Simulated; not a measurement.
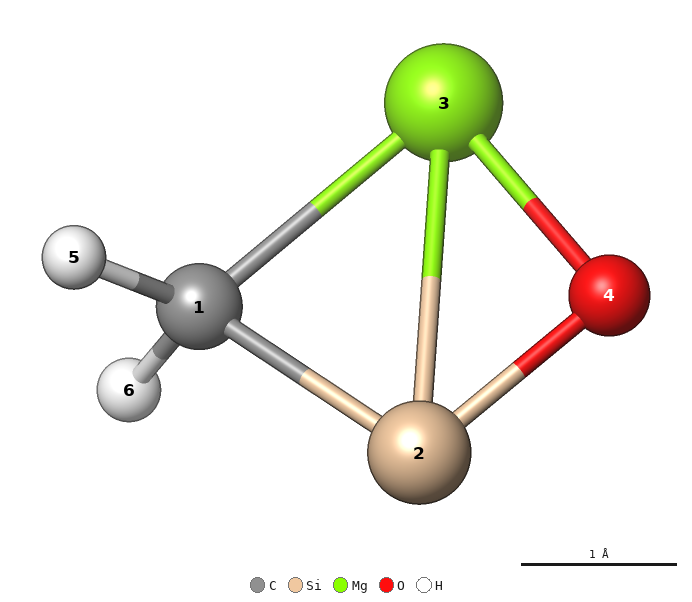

Atoms carry their numbers in the input. Computed geometry: PBE0-D4/def2-TZVP optimisation. No frequency run is at hand to confirm it as a minimum.

Give the bond lengths.

| bond | length (Å) |
| --- | --- |
| C1–Si2 | 1.914 |
| C1–Mg3 | 2.094 |
| C1–H5 | 1.096 |
| C1–H6 | 1.097 |
| Si2–Mg3 | 2.591 |
| Si2–O4 | 1.623 |
| Mg3–O4 | 1.899 |

The PBE0-D4/def2-TZVP run behind this (6 atoms in its input) took 22 s (wall time) on 2 threads of Arm Neoverse V1. The host was shared with other jobs. The program was a development build.
